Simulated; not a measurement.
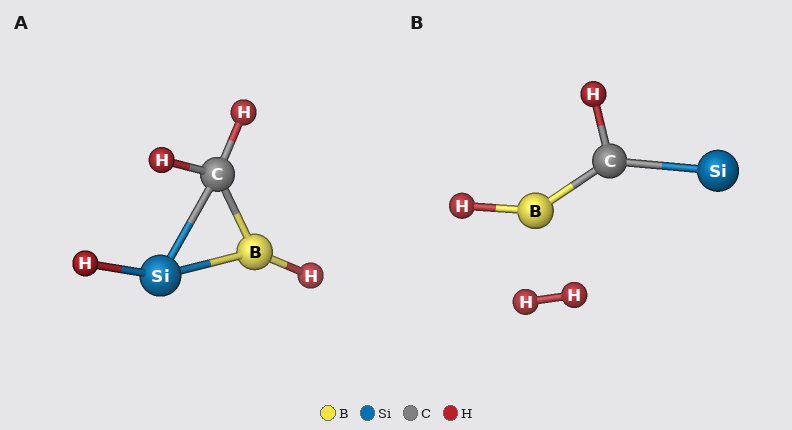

2 stationary structures of one formula. The species has charge +1 and is a spin singlet. Geometries: PBE0-D4/def2-TZVP. Electronic energies: RHF-CCSD(T) (frozen core)/def2-TZVPP, without zero-point energy. No frequency run is at hand to confirm each as a minimum. Each is one conformer, not always the lowest.

Question: Rank them by energy, lowest first.

Answer: A is lowest (Cs); B lies 48.1 kJ/mol above it.

Give E(B) − E(A) in kJ/mol at these levels too: PBE-D4/def2-TZVPP; PBE0-D4/def2-TZVPP; r2SCAN-D4/def2-TZVPP; PBE0-D4/def2-TZVP; RHF-CCSD(T) (frozen core)/def2-TZVPP; B3LYP-D4/def2-TZVPP; ωB97M-V/def2-TZVPP.

| level | E(B) − E(A) (kJ/mol) |
| --- | --- |
| PBE-D4/def2-TZVPP | +57.8 |
| PBE0-D4/def2-TZVPP | +59.2 |
| r2SCAN-D4/def2-TZVPP | +65.9 |
| PBE0-D4/def2-TZVP | +59.3 |
| RHF-CCSD(T) (frozen core)/def2-TZVPP | +48.1 |
| B3LYP-D4/def2-TZVPP | +34.4 |
| ωB97M-V/def2-TZVPP | +41.4 |

Time and hardware: 14 timed runs behind this (inputs of 7 atoms) took 1.1 to 26 s of wall time each (median 2.1 s), on 2 threads of Arm Neoverse V2. The hosts were shared, and the program was a development build.
